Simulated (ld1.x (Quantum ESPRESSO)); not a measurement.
**A PAW potential for Os, from input to tests**

Aim: build the potential from the settings below, then test how well it stands in for the atom: other configurations, scattering, ghost states and the plane-wave cutoff that it needs.

The numbers are computed with ld1.x (Quantum ESPRESSO) 7.5 (LDA (PW92), scalar-relativistic, spin-unpolarised reference atom).

## (1) Settings

The settings as typed:

| Property | Result |
| --- | --- |
| element | osmium (Os, Z = 76) |
| type | PAW |
| frozen core | [Kr] 4d10 |
| valence charge | 30 |
| reference configuration | 4f14 5s2 5p6 5d6 6s0.5 6p0 (charge +1.5) |
| partial waves | 5s (bound): rcut 1.60, rcutus 1.80 bohr; 6s (bound): rcut 1.60, rcutus 1.80 bohr; 5p (bound): rcut 1.75, rcutus 2.00 bohr; 6p (bound, empty): rcut 1.75, rcutus 2.00 bohr; 5d (bound): rcut 1.60, rcutus 2.00 bohr; 5d channel at 2.2 Ry: rcut 1.60, rcutus 2.00 bohr; 4f (bound): rcut 0.70, rcutus 0.75 bohr; 4f channel at -4.2 Ry: rcut 0.70, rcutus 0.75 bohr |
| local potential | all-electron potential smoothed inside 1.10 bohr (lloc = -1) |
| core correction | not asked for |
| augmentation charge | BESSEL, radius 0.50 bohr |

An earlier all-electron run gives the scale for the radii.

All-electron outer shells of the reference configuration (LDA (PW92), scalar-relativistic, ld1.x):

| shell | level (eV) | outermost node (bohr) | outermost maximum (bohr) |
| --- | --- | --- | --- |
| 4p | -483.54 | 0.23 | 0.42 |
| 4d | -285.30 | 0.21 | 0.44 |
| 5s | -104.42 | 0.51 | 0.91 |
| 4f | -64.87 | – | 0.40 |
| 5p | -63.65 | 0.55 | 1.03 |
| 5d | -18.72 | 0.60 | 1.36 |
| 6s | -17.26 | 1.20 | 2.36 |
| 6p | -10.56 | 1.42 | 2.99 |

## (2) Generating the potential

File Os.in:

```
 &input
   title='Os', zed=76., rel=1, dft='PW', iswitch=3,
   config='[Xe] 4f14 5d6 6s0.5 6p0',
   nld=4, rlderiv=2.20, eminld=-10.0, emaxld=5.0, deld=0.04
 /
 &inputp
   pseudotype=3, lpaw=.true., tm=.true., lloc=-1, rcloc=1.10,
   nlcc=.false.,
   which_augfun='BESSEL', rmatch_augfun=0.50,
   file_pseudopw='Os.UPF', file_wfcaegen='ae.wfc', file_wfcncgen='nc.wfc', file_beta='beta', file_chi='chi', file_wfcusgen='us.wfc'
 /
8
5S  1  0   2.00   0.00  1.60  1.80  0.0
6S  2  0   0.50   0.00  1.60  1.80  0.0
5P  2  1   6.00   0.00  1.75  2.00  0.0
6P  3  1   0.00   0.00  1.75  2.00  0.0
5D  3  2   6.00   0.00  1.60  2.00  0.0
5D  3  2   0.00   2.20  1.60  2.00  0.0
4F  4  3  14.00   0.00  0.70  0.75  0.0
4F  4  3   0.00  -4.20  0.70  0.75  0.0
 &test
   configts(1)='4f14 5s2 5p6 5d6 6s0.5 6p0'
 /
```

The run is started by

```sh
ld1.x < Os.in > Os.out
```

Output in Os.out (without the banner and most projector matrices):

```text
     Program LD1 v.7.5
     --------------------------- All-electron run ----------------------------

     Os
     scalar relativistic calculation

     atomic number is 76.00
     dft =PW   lsd =0 sic =0 latt =0  beta=0.20 tr2=1.0E-14
     Exchange-correlation= PW
                           (   1   4   0   0   0   0   0)
     mesh =1275 r(mesh) =  98.91557 a.u. xmin = -7.00 dx = 0.01250
     1 Ry =  13.60569312 eV, c = 137.03599908

     n l     nl                  e(Ry)          e(Ha)          e(eV)
     1 0     1S 1( 2.00)     -5426.5868     -2713.2934    -73832.4752
     2 0     2S 1( 2.00)      -945.9427      -472.9714    -12870.2064
     2 1     2P 1( 6.00)      -824.0641      -412.0321    -11211.9637
     3 0     3S 1( 2.00)      -220.8113      -110.4057     -3004.2913
     3 1     3P 1( 6.00)      -185.0332       -92.5166     -2517.5050
     4 0     4S 1( 2.00)       -47.2784       -23.6392      -643.2548
     4 1     4P 1( 6.00)       -35.5397       -17.7699      -483.5427
     3 2     3D 1(10.00)      -145.0107       -72.5053     -1972.9707
     5 0     5S 1( 2.00)        -7.6744        -3.8372      -104.4152
     5 1     5P 1( 6.00)        -4.6782        -2.3391       -63.6502
     4 2     4D 1(10.00)       -20.9689       -10.4844      -285.2958
     4 3     4F 1(14.00)        -4.7677        -2.3839       -64.8681
     5 2     5D 1( 6.00)        -1.3759        -0.6879       -18.7195
     6 0     6S 1( 0.50)        -1.2687        -0.6344       -17.2620
     6 1     6P 1( 0.00)        -0.7761        -0.3881       -10.5596

     final scf error:  7.3E-15 reached in  32 iterations

     Etot =  -34486.742531 Ry,  -17243.371266 Ha, -469216.035693 eV

     Ekin =   38223.575600 Ry,   19111.787800 Ha,  520058.239671 eV
     Encl =  -85427.964809 Ry,  -42713.982405 Ha,-1162306.673314 eV
     Eh   =   13373.654622 Ry,    6686.827311 Ha,  181957.840726 eV
     Exc  =    -656.007944 Ry,    -328.003972 Ha,   -8925.442776 eV

     normalization and overlap integrals

     s(1S/1S) =  1.000000  <r> =   0.0177  <r2> =    0.0004  r(max) =   0.0110
     s(2S/2S) =  1.000000  <r> =   0.0749  <r2> =    0.0066  r(max) =   0.0636
     s(2P/2P) =  1.000000  <r> =   0.0673  <r2> =    0.0055  r(max) =   0.0520
     s(3S/3S) =  1.000000  <r> =   0.1940  <r2> =    0.0431  r(max) =   0.1794
     s(3P/3P) =  1.000000  <r> =   0.1947  <r2> =    0.0439  r(max) =   0.1772
     s(4S/4S) =  1.000000  <r> =   0.4320  <r2> =    0.2107  r(max) =   0.4042
     s(4P/4P) =  1.000000  <r> =   0.4597  <r2> =    0.2404  r(max) =   0.4250
     s(3D/3D) =  1.000000  <r> =   0.1763  <r2> =    0.0364  r(max) =   0.1450
     s(5S/5S) =  1.000000  <r> =   1.0051  <r2> =    1.1347  r(max) =   0.9110
     s(5P/5P) =  1.000000  <r> =   1.1684  <r2> =    1.5464  r(max) =   1.0323
     s(4D/4D) =  1.000000  <r> =   0.4892  <r2> =    0.2771  r(max) =   0.4357
     s(4F/4F) =  1.000000  <r> =   0.5566  <r2> =    0.3822  r(max) =   0.4042
     s(5D/5D) =  1.000000  <r> =   1.7267  <r2> =    3.5163  r(max) =   1.3590
     s(6S/6S) =  1.000000  <r> =   2.6805  <r2> =    8.0704  r(max) =   2.3555
     s(6P/6P) =  1.000000  <r> =   3.4342  <r2> =   13.2886  r(max) =   2.9870

     ------------------------ End of All-electron run ------------------------

     --------------------- Generating PAW atomic setup --------------------

      Generating local potential from pseudized AE potential:
      Matching radius rcloc =   1.1000

      Local pseudo, rcloc= 1.099 Estimated cut-off energy=    20.38 Ry

      Computing core charge for PAW:

       r > 0.29 : true rho core
       r < 0.29 : rho core = a sin(br)/r    a= 185.56  b=   7.33

      Integrated core pseudo-charge :  24.34
      Wfc-us  5S rcutus= 1.812  Estimated cut-off energy=    17.42 Ry
      Wfc-us  6S rcutus= 1.812  Estimated cut-off energy=    35.52 Ry
      Wfc-us  5P rcutus= 2.002  Estimated cut-off energy=    21.73 Ry
      Wfc-us  6P rcutus= 2.002  Estimated cut-off energy=    40.71 Ry
      Wfc-us  5D rcutus= 2.002  Estimated cut-off energy=    28.92 Ry
      Wfc-us  5D rcutus= 2.002  Estimated cut-off energy=    52.27 Ry
      Wfc-us  4F rcutus= 0.755  Estimated cut-off energy=   278.18 Ry
      Wfc-us  4F rcutus= 0.755  Estimated cut-off energy=   281.93 Ry

     Required augmentation: BESSEL   radius:    0.500000
     Suggested rho cutoff for augmentation: 603.23 Ry

     Estimated PAW energy =-1462.038369 Ryd

     The PAW screened D coefficients
    17.04010    15.61086     0.00000     0.00000     0.00000     0.00000
     0.00000     0.00000
    15.61086    12.23655     0.00000     0.00000     0.00000     0.00000
     0.00000     0.00000
     0.00000     0.00000     1.32938     4.39159     0.00000     0.00000
     0.00000     0.00000
     0.00000     0.00000     4.39159     4.35066     0.00000     0.00000
     0.00000     0.00000
     0.00000     0.00000     0.00000     0.00000     0.44048     1.58259
     0.00000     0.00000
     0.00000     0.00000     0.00000     0.00000     1.58259     1.86012
     0.00000     0.00000
     0.00000     0.00000     0.00000     0.00000     0.00000     0.00000
   -14.94528    -8.26778
     0.00000     0.00000     0.00000     0.00000     0.00000     0.00000
    -8.26778    -4.57331

     The PAW descreened D coefficients (US)
    -3.02802   -17.99230     0.00000     0.00000     0.00000     0.00000
     0.00000     0.00000
   -17.99230   -16.50894     0.00000     0.00000     0.00000     0.00000
     0.00000     0.00000
     0.00000     0.00000    21.07382   -16.20956     0.00000     0.00000
     0.00000     0.00000
     0.00000     0.00000   -16.20956   -21.68065     0.00000     0.00000
     0.00000     0.00000
     0.00000     0.00000     0.00000     0.00000     7.40553    -8.46544
     0.00000     0.00000
     0.00000     0.00000     0.00000     0.00000    -8.46544   -26.88905
     0.00000     0.00000
     0.00000     0.00000     0.00000     0.00000     0.00000     0.00000
    11.30215     6.55871
     0.00000     0.00000     0.00000     0.00000     0.00000     0.00000
     6.55871     3.80594

     ------------------- End of pseudopotential generation -------------------

     [... the all-electron block is printed once more ...]


     Computing logarithmic derivative in   2.19907
     Computing logarithmic derivative in   2.19907
     Computing the partial wave expansion
     R is outside the sphere for l=    0 j= 0.00
     R is outside the sphere for l=    0 j= 0.00
     R is outside the sphere for l=    1 j= 0.00
     R is outside the sphere for l=    1 j= 0.00
     R is outside the sphere for l=    2 j= 0.00
     R is outside the sphere for l=    2 j= 0.00
     R is outside the sphere for l=    3 j= 0.00
     R is outside the sphere for l=    3 j= 0.00

     ---------------------- Testing the pseudopotential ----------------------

     Os
     scalar relativistic calculation

     atomic number is 76.00   valence charge is 30.00
     dft = SLA  PW   NOGX NOGC   lsd =0 sic =0 latt =0  beta=0.20 tr2=1.0E-14
     mesh =1275 r(mesh) =  98.91557 xmin = -7.00 dx = 0.01250

     n l     nl             e AE (Ry)        e PS (Ry)    De AE-PS (Ry)
     4 3     4F   1(14.00)       -4.76772       -4.76792        0.00021
     1 0     5S   1( 2.00)       -7.67437       -7.67442        0.00004
     2 1     5P   1( 6.00)       -4.67821       -4.67825        0.00005
     3 2     5D   1( 6.00)       -1.37585       -1.37588        0.00003
     2 0     6S   1( 0.50)       -1.26873       -1.26873       -0.00000
     3 1     6P   1( 0.00)       -0.77612       -0.77610       -0.00001

     eps = 2.3E-15  iter = 13

     Etot =  -34486.742531 Ry,  -17243.371266 Ha, -469216.035693 eV
     Etotps = -1462.039390 Ry,    -731.019695 Ha,  -19892.059268 eV

     Ekin =    1502.410593 Ry,     751.205296 Ha,   20441.337471 eV
     Encl =   -3107.906175 Ry,   -1553.953088 Ha,  -42285.217675 eV
     Ehrt =     799.463592 Ry,     399.731796 Ha,   10877.256298 eV
     Ecxc =    -656.007399 Ry,    -328.003700 Ha,   -8925.435361 eV

     ---------------------- End of pseudopotential test ----------------------
```

Wall time 1.5 s (1 thread of Neoverse-V1, shared host). (Generation and the later configuration tests together.)

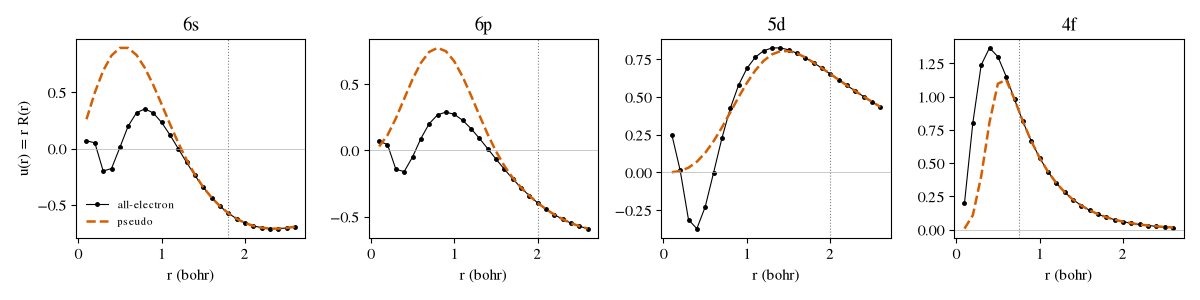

Bound waves of the atom and their pseudo partners (6s, 6p, 5d, 4f), with the matching radii dotted. The curves join 26 sampled radii, too few to resolve the innermost nodes.

## (3) Transferability test

File Os.test.in:

```
 &input
   title='Os', zed=76., rel=1, dft='PW', iswitch=2,
   config='[Xe] 4f14 5d6 6s0.5 6p0'
 /
 &test
   file_pseudo='Os.UPF', nconf=10,
   configts(1)='4f14 5s2 5p6 5d6 6s0.5 6p0',
   configts(2)='4f14 5s2 5p6 5d6 6s2 6p0',
   configts(3)='4f14 5s2 5p6 5d6 6s1 6p0',
   configts(4)='4f14 5s2 5p6 5d6 6s0 6p0',
   configts(5)='4f14 5s1 5p6 5d6 6s2 6p0',
   configts(6)='4f14 5s2 5p6 5d7 6s1 6p0',
   configts(7)='4f14 5s2 5p6 5d6.5 6s1.5 6p0',
   configts(8)='4f14 5s2 5p6 5d5 6s2 6p1',
   configts(9)='4f14 5s2 5p6 5d6 6s0.5 6p0', lsdts(9)=1,
   configts(10)='4f14 5s2 5p6 5d6 6s2 6p0', lsdts(10)=1
 /
```

The run is started by

```sh
ld1.x < Os.test.in > Os.test.out
```

Os.test.out, the pseudopotential blocks:

```text
     ---------------------- Testing the pseudopotential ----------------------

     Os
     scalar relativistic calculation

     atomic number is 76.00   valence charge is 30.00
     dft =SLA  PW   NOGX NOGC   lsd =0 sic =0 latt =0  beta=0.20 tr2=1.0E-14
     mesh =1275 r(mesh) =  98.91557 xmin = -7.00 dx = 0.01250

     n l     nl             e AE (Ry)        e PS (Ry)    De AE-PS (Ry)
     4 3     4F   1(14.00)       -4.76772       -4.76792        0.00021
     1 0     5S   1( 2.00)       -7.67437       -7.67442        0.00004
     2 1     5P   1( 6.00)       -4.67821       -4.67825        0.00005
     3 2     5D   1( 6.00)       -1.37585       -1.37588        0.00003
     2 0     6S   1( 0.50)       -1.26873       -1.26873       -0.00000
     3 1     6P   1( 0.00)       -0.77612       -0.77610       -0.00001

     eps = 1.8E-15  iter = 13

     Etot =  -34486.742533 Ry,  -17243.371267 Ha, -469216.035722 eV
     Etotps = -1462.039390 Ry,    -731.019695 Ha,  -19892.059270 eV

     Ekin =    1502.410593 Ry,     751.205296 Ha,   20441.337473 eV
     Encl =   -3107.906176 Ry,   -1553.953088 Ha,  -42285.217681 eV
     Ehrt =     799.463592 Ry,     399.731796 Ha,   10877.256300 eV
     Ecxc =    -656.007399 Ry,    -328.003700 Ha,   -8925.435361 eV

     ---------------------- End of pseudopotential test ----------------------
```

9 tests gave no usable energy difference (4f14 5s2 5p6 5d6 6s2 6p0; 4f14 5s2 5p6 5d6 6s1 6p0; 4f14 5s2 5p6 5d6 6s0 6p0; 4f14 5s1 5p6 5d6 6s2 6p0; others); the test run stopped with "negative rho".

## (4) Logarithmic derivatives

Taken from the files of the generation run. The phase is arctan(r·u′/u) with u = r·R, unwrapped, with energies in Ry. A pole is an energy at which the radial function vanishes at the test radius. The pseudo phase is shifted by a multiple of π to meet the all-electron one at the reference energy. Levels narrower than the energy grid can be missing from the poles. Left out: p, d, where the overlap operator is not positive , so their phases aren't trusted. The last column is the largest difference on the grid between −1 and +1 Ry.

| channel | radius (bohr) | reference (Ry) | poles AE | poles PS | window around the reference with phases within 0.05 rad (Ry) | largest difference near zero (rad) |
| --- | --- | --- | --- | --- | --- | --- |
| s | 2.20 | -1.27 | -7.60, 3.41 | -7.92, -7.59, 3.74 | above -7.7 | 0.009 |
| f | 2.20 | -4.77 | -4.78, 4.30 | -4.78, 4.27 | the whole range | 0.005 |

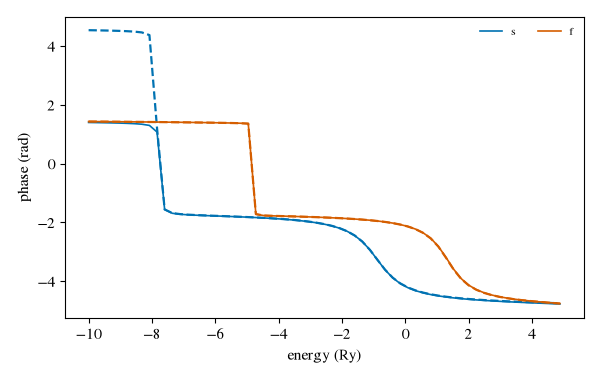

Phases by channel: all-electron solid, pseudo dashed.

## (5) Plane-wave convergence, by spherical Bessel functions

A separate test, outside the generator: the pseudo-atom's Hamiltonian at the reference potential is diagonalised in spherical Bessel functions j_l(qr) that vanish at 20 bohr, with q² up to the cutoff.

No cutoffs are read. The overlap operator is not positive in p, d (lowest eigenvalue -0.310), so the test is not defined there. Ghost test: ghost state, bound below the all-electron valence or empty levels of the same l: s at -108.2 eV (p, d not tested).

## (6) Results

| quantity | value |
| --- | --- |
| cutoffs | not determined |
| bound ghosts | s at -108.16 eV |
| configuration tests | no usable energy difference |
| largest phase difference near zero energy, channels read | 0.009 rad |
| lowest eigenvalue of the overlap (Bessel basis) | -0.310 (d) |

What this shows: A bound ghost (s) makes it unfit for use: electrons can fall into a state that the atom doesn't have. The overlap operator is not positive definite in p, d, so a plane-wave run would break down once the basis is large enough. The test run broke off, so later configurations gave nothing; no test gave an energy difference. No cutoffs are read. Near zero energy the phases of the channels with partial waves that could be evaluated agree within 0.009 rad.
